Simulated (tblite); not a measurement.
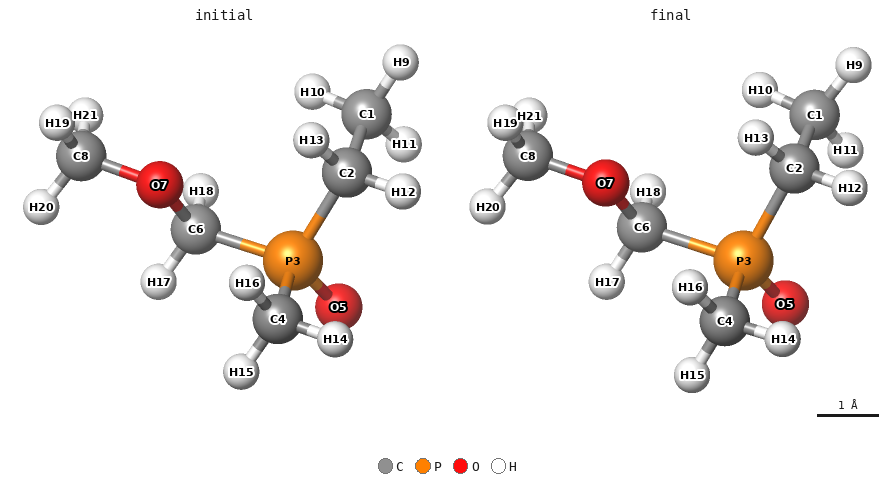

The structure of C₅H₁₃O₂P before (left) and after (right) a relaxation, at one scale.

A ball-and-stick model, seen from a free direction.

The calculation used tblite, GFN2-xTB geometry optimisation, gas phase. 

> Describe what moved and what it gained.

The largest move after the best rigid fit is that of H9, 0.15 Å. By element the largest moves are H 0.15 Å, C 0.08 Å, P 0.06 Å, O 0.06 Å. Some distances before and after: P3–C6 1.774 → 1.847 Å, C2–P3 1.798 → 1.840 Å, P3–O5 1.511 → 1.470 Å, P3–C4 1.796 → 1.830 Å. Among the angles between lasting bonds that change: C1–C2–H13 108.1° → 111.8°, C1–C2–P3 113.3° → 109.7°, C2–P3–O5 112.1° → 114.9°. The energy falls by 0.215 eV in 48 geometry steps.
